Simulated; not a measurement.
# Y on Mg(0001): change of the work function

Aim: the work function of Mg(0001) at several coverages of Y (fcc site), and the dipole that each adsorbate carries.

Main program and level: unnamed code; plane-wave DFT, PBE, built-in PAW.

### 1. The starting structure

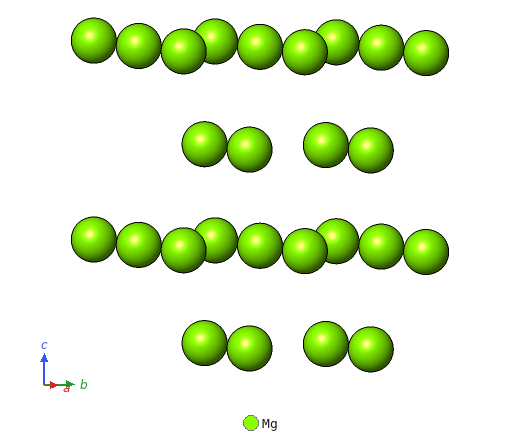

Start, viewed from the side, with the c axis up; magnesium green. 2×2×1 cells are drawn. Some periodic images of atoms are drawn too.

The cell holds 4 atoms: 4 Mg. Cell: a = 3.210 Å, b = 3.210 Å, c = 25.820 Å, α = 90.0°, β = 90.0°, γ = 60.0°. Vacuum lies along c.

### 2. The clean slab

The bare slab comes first, as the zero from which every change is counted. The two lowest layers are held at bulk places and the upper ones relax. The dipole correction removes the false field that a one-sided slab makes across the periodic vacuum, so each face gets a flat vacuum level of its own.

input.yaml reads:

```yaml
crystal:
  lattice:
    - [3.21, 0.0, 0.0]
    - [1.605, 2.7799415461, 0.0]
    - [0.0, 0.0, 25.81956]
  atoms:
    - { symbol: Mg, position: [0.6666666667, 0.6666666667, 0.3485729424] }
    - { symbol: Mg, position: [0.0, 0.0, 0.4495243141] }
    - { symbol: Mg, position: [0.6666666667, 0.6666666667, 0.5504756859] }
    - { symbol: Mg, position: [0.0, 0.0, 0.6514270576] }
kpoints:
  mp_grid: { grid: [12, 12, 1] }
hamiltonian:
  xc: pbe
scf:
  occupations: { method: fermi_dirac, width: 0.1 }
  convergence: { dr2_threshold: 1.0e-08 }
efield:
  axis: 3
  dipole_correction: true
  ramp_position: 0.97
  ramp_width: 0.06
relax:
  f_tol: 0.02
  max_steps: 60
  constraints: [{ sites: [0, 1] }]
output:
  write_potential: true
  write_density: true
  volumetric_format: npy
```

Launch:

```console
$ dft run input.yaml --threads 4 --pin off --max-ram 16384MiB --backend cpu --events-out ev --progress --plain --runs-dir out
```

Numbers of over 12 decimals in the logs are rounded to 6 here.

Log:

```text
Engine: dft, aarch64-unknown-linux-gnu
Pseudopotentials: kind: paw
Pseudopotential: Mg, paw, valence charge 10, recommended cutoff 420 eV (normal), Mg.paw
Functional definition: PBE
  parameter kappa = 0.804
  parameter beta = 0.066725
  exchange = pbe_x(kappa = kappa, mu = beta*pi^2/3)
  correlation = pbe_c(beta = beta)
Crystal: 4 atoms, lattice volume = 230.404 Å³
Basis set: ecut = 420 eV, 4575 PW (Γ), exchange–correlation on 48×48×360 points (8 copies of the dense FFT grid, shifted against one another)
Bands: 24, of which v1, the nominal top of the filled ones, is band 20 counted from 1 (19 counted from 0)
Symmetry: 6 space group operations
k-points: 19 of 144 (time reversal used)
Non-local potential: Mg, projectors of the file, l = 0: 3, l = 1: 2, l = 2: 1
PAW form: soft (Blöchl's): semilocal exchange-correlation on the pseudo side does not see the compensation charge
PAW one-centre angular grid: Mg, 110 points (default); XC on 64 Gauss nodes
Initial density: superposition of atomic densities (neutral atoms: chi_scale 0, normalization atom), corrected by the library's trained network
Initial wavefunctions: pseudopotential atomic-orbital guess
Functional: x = pbe(κ = 0.804, μ = 0.219515), c = pbe(β = 0.066725)
SCF iter   1: F=—  HF=-7694.613554 eV  |F-HF|=—  |Δ(HF+E_count)|=         —  Δρ=7.47e-4  dr2=5.39e-3  ethr=1.77e-3  p=0.000 e·Å  D=2.46e-14 V/Å  ΔV_dip=-0.00 eV  dr2_dipole=1.19e-8  V_vac-E_F(+/−)=3.79/3.79 eV  ⟨swp⟩=8.1  Hψ=2477  notcnv=0
efield: sawtooth ramp at fractional position 0.9700 (set: `efield.ramp_position`, or a place that a band, a saddle search or an elastic batch's reference lends), width 0.0600; the density the first Hamiltonian is built on has a dipole p = 0.000 e·Å; the dipole correction subtracts the counter field D = 2.46e-14 V/Å, which shifts the + side's vacuum level by -0.00 eV against the − side's; the planar-averaged density in the ramp window peaks in size at 1.5e-5 e/Å³
preconditioner: auto → LDOS  [metal: Δε(μ)=0.163 eV  Ē_g=4.548 eV  σ=0.100 eV  W_gap=0.39  n_scr=16 (ndim 8)  ℏωp=6.9 eV  f_vac=0.528  D(μ)=2.23/eV (n_scr^D=10)  β→1.0]
SCF iter   2: F=—  HF=-7694.613895 eV  |F-HF|=—  |Δ(HF+E_count)|=   3.41e-4  Δρ=2.82e-4  dr2=3.90e-4  ethr=1.35e-5  p=0.000 e·Å  D=1.21e-5 V/Å  ΔV_dip=-0.00 eV  dr2_dipole=1.36e-8  V_vac-E_F(+/−)=3.82/3.82 eV  ⟨swp⟩=2.1  Hψ=706  notcnv=0
SCF iter   3: F=—  HF=-7694.613927 eV  |F-HF|=—  |Δ(HF+E_count)|=   3.18e-5  Δρ=9.30e-5  dr2=4.23e-5  ethr=9.74e-7  p=-0.000 e·Å  D=-5.78e-8 V/Å  ΔV_dip=0.00 eV  dr2_dipole=1.56e-10  V_vac-E_F(+/−)=3.80/3.80 eV  ⟨swp⟩=2.3  Hψ=617  notcnv=0
SCF iter   4: F=—  HF=-7694.613950 eV  |F-HF|=—  |Δ(HF+E_count)|=   2.27e-5  Δρ=2.68e-5  dr2=4.91e-6  ethr=1.06e-7  p=-0.000 e·Å  D=-1.87e-7 V/Å  ΔV_dip=0.00 eV  dr2_dipole=4.57e-11  V_vac-E_F(+/−)=3.79/3.79 eV  ⟨swp⟩=2.0  Hψ=527  notcnv=0
SCF iter   5: F=—  HF=-7694.613928 eV  |F-HF|=—  |Δ(HF+E_count)|=   2.16e-5  Δρ=6.90e-6  dr2=4.91e-7  ethr=1.23e-8  p=-0.000 e·Å  D=-1.87e-7 V/Å  ΔV_dip=0.00 eV  dr2_dipole=4.51e-11  V_vac-E_F(+/−)=3.79/3.79 eV  ⟨swp⟩=2.1  Hψ=509  notcnv=0
SCF iter   6: F=—  HF=-7694.613928 eV  |F-HF|=—  |Δ(HF+E_count)|=   2.89e-7  Δρ=1.60e-6  dr2=2.03e-8  ethr=1.23e-9  p=-0.000 e·Å  D=-9.95e-8 V/Å  ΔV_dip=0.00 eV  dr2_dipole=1.03e-12  V_vac-E_F(+/−)=3.79/3.79 eV  ⟨swp⟩=2.0  Hψ=530  notcnv=0
SCF iter   7: F=-7694.613928 eV  HF=-7694.613928 eV  |F-HF|=7.70e-10  |Δ(HF+E_count)|=   7.81e-9  Δρ=3.80e-7  dr2=3.37e-10  ethr=2.50e-11  p=-0.000 e·Å  D=-9.49e-9 V/Å  ΔV_dip=0.00 eV  dr2_dipole=6.65e-13  V_vac-E_F(+/−)=3.79/3.79 eV  ⟨swp⟩=8.7  Hψ=2636  notcnv=0
SCF 1 converged in 7 iterations: F = -7694.613928 eV  dr2 = 3.37e-10
  greatest PAW one-centre occupation: 1.000 electrons in one spin orbital (limit 2), on the Mg atom at site 2 (counted from 0), in its partial waves of l = 0
relax step   1: F+E_penalty+E_count = -7694.61392834 eV  Δ(F+E_penalty+E_count) = +0.000e0 eV  max|allowed force component| = 4.415e-2 eV/Å  Δτ_max = 0.0000 Å  (7 SCF iters, accepted)
Initial density: handed on by an earlier stage of this run
Initial wavefunctions: those handed on with the density
iter 1 solved again at ethr=7.55e-6 eV; its pass at ethr=3.10e-3 eV (dr2=3.02e-3 eV) is discarded
SCF iter   1: F=—  HF=-7694.614720 eV  |F-HF|=—  |Δ(HF+E_count)|=         —  Δρ=2.19e-4  dr2=9.85e-4  ethr=7.55e-6  p=-0.000 e·Å  D=-2.58e-8 V/Å  ΔV_dip=0.00 eV  dr2_dipole=5.18e-5  V_vac-E_F(+/−)=3.79/3.79 eV  ⟨swp⟩=2.3  Hψ=1585  notcnv=0
efield: sawtooth ramp at fractional position 0.9700 (set: `efield.ramp_position`, or a place that a band, a saddle search or an elastic batch's reference lends), width 0.0600; the density the first Hamiltonian is built on has a dipole p = -0.000 e·Å; the dipole correction subtracts the counter field D = -2.58e-8 V/Å, which shifts the + side's vacuum level by +0.00 eV against the − side's; the planar-averaged density in the ramp window peaks in size at 3.7e-7 e/Å³
preconditioner: auto → LDOS  [metal: Δε(μ)=0.173 eV  Ē_g=4.535 eV  σ=0.100 eV  W_gap=0.41  n_scr=16 (ndim 8)  ℏωp=6.9 eV  f_vac=0.529  D(μ)=2.24/eV (n_scr^D=10)  β→1.0]
SCF iter   2: F=—  HF=-7694.614661 eV  |F-HF|=—  |Δ(HF+E_count)|=   5.90e-5  Δρ=7.35e-5  dr2=3.77e-5  ethr=2.46e-6  p=-0.000 e·Å  D=-6.75e-5 V/Å  ΔV_dip=0.00 eV  dr2_dipole=1.71e-6  V_vac-E_F(+/−)=3.79/3.79 eV  ⟨swp⟩=2.0  Hψ=503  notcnv=0
SCF iter   3: F=—  HF=-7694.614690 eV  |F-HF|=—  |Δ(HF+E_count)|=   2.95e-5  Δρ=2.08e-5  dr2=3.89e-6  ethr=9.43e-8  p=0.000 e·Å  D=9.60e-5 V/Å  ΔV_dip=-0.00 eV  dr2_dipole=1.73e-10  V_vac-E_F(+/−)=3.79/3.79 eV  ⟨swp⟩=2.0  Hψ=776  notcnv=0
SCF iter   4: F=—  HF=-7694.614664 eV  |F-HF|=—  |Δ(HF+E_count)|=   2.60e-5  Δρ=5.71e-6  dr2=4.02e-7  ethr=9.73e-9  p=0.000 e·Å  D=1.11e-4 V/Å  ΔV_dip=-0.00 eV  dr2_dipole=1.70e-8  V_vac-E_F(+/−)=3.79/3.79 eV  ⟨swp⟩=2.0  Hψ=522  notcnv=0
SCF iter   5: F=-7694.614664 eV  HF=-7694.614664 eV  |F-HF|=2.90e-9  |Δ(HF+E_count)|=   3.01e-8  Δρ=1.43e-6  dr2=7.83e-9  ethr=2.50e-11  p=0.000 e·Å  D=1.31e-4 V/Å  ΔV_dip=-0.00 eV  dr2_dipole=1.09e-9  V_vac-E_F(+/−)=3.79/3.79 eV  ⟨swp⟩=7.8  Hψ=2951  notcnv=0
SCF 2 converged in 5 iterations: F = -7694.614664 eV  dr2 = 7.83e-9
  greatest PAW one-centre occupation: 1.000 electrons in one spin orbital (limit 2), on the Mg atom at site 1 (counted from 0), in its partial waves of l = 0
relax step   2: F+E_penalty+E_count = -7694.61466413 eV  Δ(F+E_penalty+E_count) = -7.358e-4 eV  max|allowed force component| = 1.544e-2 eV/Å  Δτ_max = 0.0287 Å  (5 SCF iters, accepted)
NSCF: frozen V_eff on 19 k-points
the band table was solved once a step of the walk had ended and its energy, with any forces and stress, was formed, with the checks that follow a solve (2497 applications of the Hamiltonian). They found nothing against the state; the energy, forces and stress were not computed again (output.eigenvalues in the input reference)
WARN: The output density's exchange-correlation potential varies sharply where the density is thin. Do not read a vacuum level from v_tot or v_xc, or from such a field of the output density. On a cell that repeats whose density bears no net charge and no dipole along the vacuum's axis use v_es (v_loc + v_h of the components); under efield.dipole_correction with no amplitude use v_es + v_field, which holds any externa [...]
SCF converged after 5 iterations
Free energy (F): -7694.614664 eV
Harris-Foulkes:  -7694.614664 eV  (|F-HF|=2.90e-9)
Internal energy: -7694.543245 eV  (E = F + TS)
E sigma→0 (E₀):  -7694.578954 eV
Entropy (-TS):   -0.071420 eV (-17.855 meV/atom)
Fermi energy:    0.029478 eV
Dipole field:    D = 0.000172 V/Å  (p = 0.000219 e·Å, saw-weighted, corrected)
Work function:   Φ+ = 3.7873 eV   Φ− = 3.7918 eV
Levels:          The Fermi level and band energies are counted from a zero that moves with the ramp; work functions are not
--- Per-component energies (eV) ---
  E_band       = -1655.090313
  E_kinetic    = 297.500953
  E_local      = -32041.579238  (includes V_loc(G=0)·N_el)
  E_nonlocal   = 383.077103
  E_hartree    = 14982.417456
  E_xc         = -112.093321
  E_vxc        = -144.525410  (∫ρ·V_xc dr)
  E_paw        = -1170.697246  (= ΣΔE_a)
  E_vpaw       = -114.398191  (= ΣTr[D̂ρ^β])
  E_aug_tail   = -0.000015  (compensation charges beyond the density's cutoff)
  E_efield     = 0.000000  (sawtooth field / dipole correction)
  E_vefield    = -0.000058  (∫n·V_field dr)
  E_ewald      = 9966.831063
  E_smearing   = -0.071420  (= −TS)
  E_closure    = -0.000000  (closes the sum)
  Σ components = -7694.614664   (vs F -7694.614664, Δ=0.00e0)
--- Forces (eV/Å), atoms counted from 1 ---
  atom   1  Mg    -0.00000000     0.00000000    -0.04352536
  atom   2  Mg     0.00000000    -0.00000000     0.03942650
  atom   3  Mg    -0.00000000     0.00000000    -0.01135302
  atom   4  Mg     0.00000000    -0.00000000     0.01543563
  max |Σ_I F_I| component: 1.63e-5 eV/Å
--- Band table (eV; the first three rows and the last of 19) ---
  k-point 0: bands = [... 16 lower, -6.5118, -5.7358, -4.4563, -2.7079, -0.9499, 1.2324, 2.8336, 3.6962]
  k-point 1: bands = [... 16 lower, -6.3761, -5.6010, -4.3227, -2.5750, -0.8237, 1.3598, 2.9633, 3.8279]
  k-point 2: bands = [... 16 lower, -5.9704, -5.1979, -3.9232, -2.1781, -0.4451, 1.7374, 3.3475, 4.2198]
  k-point 18: bands = [... 16 lower, -0.2640, -0.2571, -0.2503, 0.4095, 0.4203, 0.4303, 1.5893, 2.1911]
--- Relaxed structure (2 steps of the walk, 2 accepted, 0 SCFs on fresh bases) ---
  F+E_penalty+E_count = -7694.61466413 eV   max|allowed force component| = 1.544e-2 eV/Å
  atoms:
    - { symbol: Mg, position: [0.666667, 0.666667, 0.348573] }
    - { symbol: Mg, position: [0.0, 0.0, 0.449524] }
    - { symbol: Mg, position: [0.666667, 0.666667, 0.550673] }
    - { symbol: Mg, position: [0, 0, 0.652538] }
```

The job ended after 4.5 s (4 threads of Arm Neoverse V1, shared host; peak memory 0.48 GiB).

The steps of the relaxation:

| step | energy less that of the first step (eV) | largest force component (eV/Å) |
| --- | --- | --- |
| 1 | 0.0000 | 0.0442 |
| 2 | -0.0007 | 0.0154 |

The run keeps the 6 symmetry operations that it works with, so distortions that break them were not tested.

The atoms that moved most (Å):

| atom | dx | dy | dz | length |
| --- | --- | --- | --- | --- |
| Mg4 | 0.000 | 0.000 | 0.029 | 0.029 |
| Mg3 | 0.000 | 0.000 | 0.005 | 0.005 |

This step gave:

- energy at zero smearing: -7694.5790 eV
- work function, upper face: 3.787 eV
- dipole along the normal: 2.19e-4 e·Å

Running mean over 2.60652 Å of the planar mean; the ramp of the sawtooth is left out. Table of electron's electrostatic potential energy less the Fermi level by z:

| z (Å) | electron's electrostatic potential energy less the Fermi level (eV) |
| --- | --- |
| 4 | 3.79 |
| 6 | 3.64 |
| 8 | -2.09 |
| 10 | -4.04 |
| 12 | -3.99 |
| 14 | -4.00 |
| 16 | -3.97 |
| 18 | -1.31 |
| 20 | 3.68 |
| 22 | 3.79 |

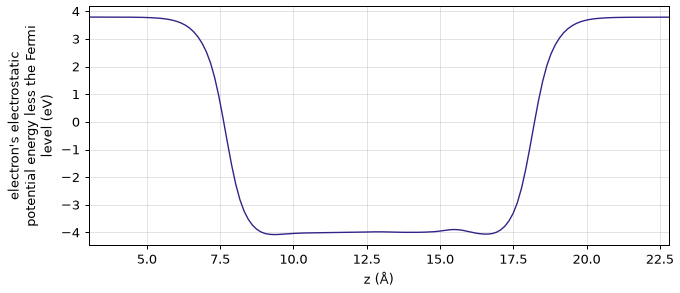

Electron's electrostatic potential energy less the Fermi level, plotted against z.

The relaxation took 2 steps and lowered the energy by 7.4e-4 eV; the largest force on the free atoms ends at 0.015 eV/Å.

The work function of the upper face is 3.79 eV.

(Part 1 of 4 ends here.)

[Logs are printed without paths, hosts, clocks, repeated set-up lines and the standing remarks that a program may print on its own settings, such as how far it seeks lower states.]

[Hosts, paths, dates, database ids (printed as entryN), source tags and the programs' standing remarks are cut or masked in the printed files.]

[Maps of the electrostatic potential energy from the program leave out the sawtooth potential of an applied field or a dipole correction, so their vacuum need not be flat; planar profiles and work functions include it.]
